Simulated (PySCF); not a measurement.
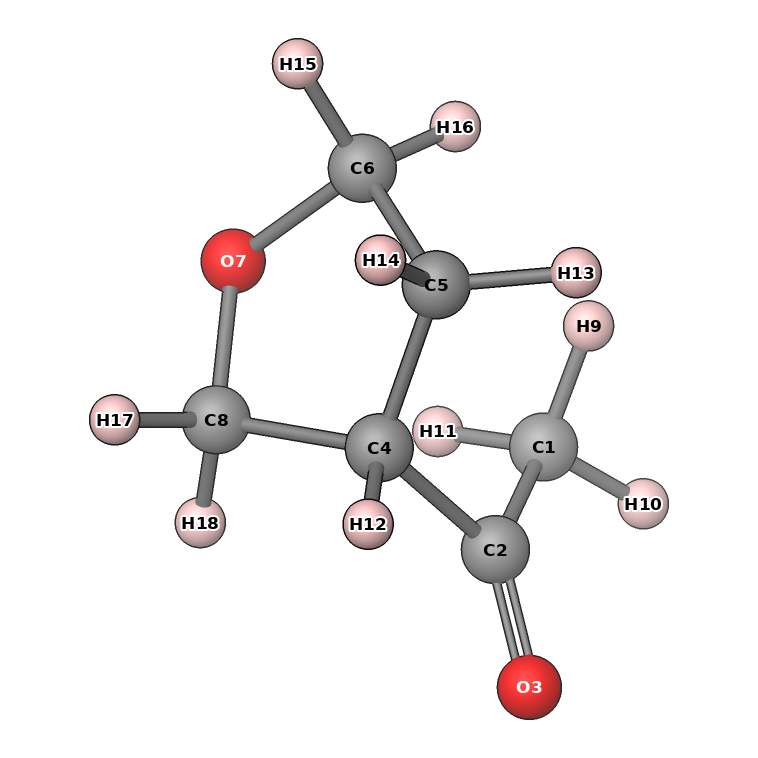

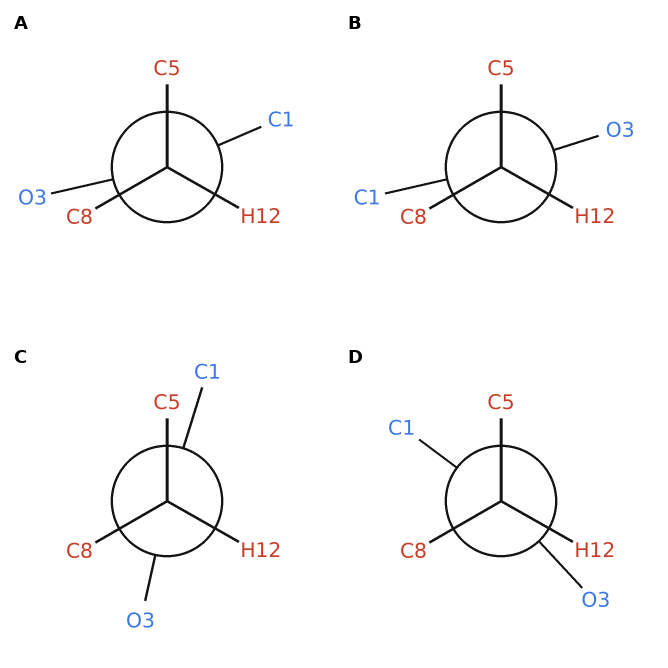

Depth is shown by fading: the farther an atom, the more it takes the colour of the background. Bonds that would overlap in a projection are set slightly apart. Geometry: a frame of a GFN2-xTB molecular-dynamics simulation, not a minimum.

Q: Which Newman projection shows the view along C4–C2, with C4 in front?

A: D. The torsion angle C5–C4–C2–O3 is 132°, anticlinal.

The PBE0/pcSseg-1 NMR shielding run behind this (18 atoms in its input) took 83 s (wall time) on one thread (processor not recorded).
